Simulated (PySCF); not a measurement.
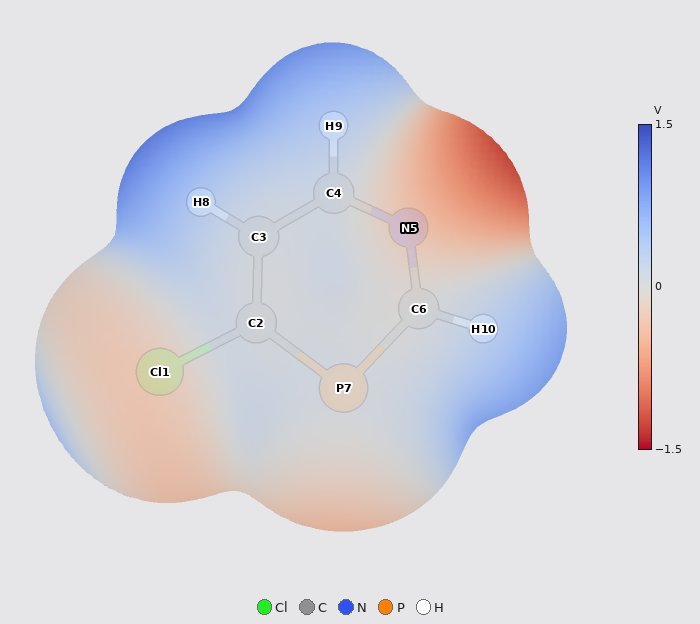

C4H3ClNP (SMILES Clc1ccncp1). The electrostatic potential painted on the density surface at 0.001 e/bohr³, seen across its widest extent; red is negative and blue positive.

Geometry: GFN2-xTB.

Level of theory: PySCF, wB97X-D/def2-SVPD, SCF density, gas phase.

```xyz
10

Cl   -2.5055   -1.7042    0.0955
C    -0.9868   -0.8686    0.0447
C    -0.9960    0.5100   -0.0204
C     0.1833    1.2419   -0.0637
N     1.4007    0.7337   -0.0458
C     1.6092   -0.5557    0.0149
P     0.4486   -1.8638    0.0816
H    -1.9419    1.0307   -0.0378
H     0.1406    2.3220   -0.1163
H     2.6568   -0.8415    0.0247
```

### Which sites attract a positive test charge, and which a negative one?

A positive charge is drawn to the negative regions and a negative charge to the positive ones. The most negative region (about −1.2 V) lies over N5, the most positive (about +1.1 V) over H8. Cl1 shows a σ-hole: about +0.5 V at the tip opposite its bond, against about −0.2 V on its flanks. N5 is a likely acceptor of a hydrogen bond.

The TDDFT wB97X-D/def2-SVPD run behind this (10 atoms in its input) needed 43 s of wall time on one thread of Arm Neoverse N1, with a peak memory of 0.79 GiB. The host was shared with other jobs, which can slow a run.
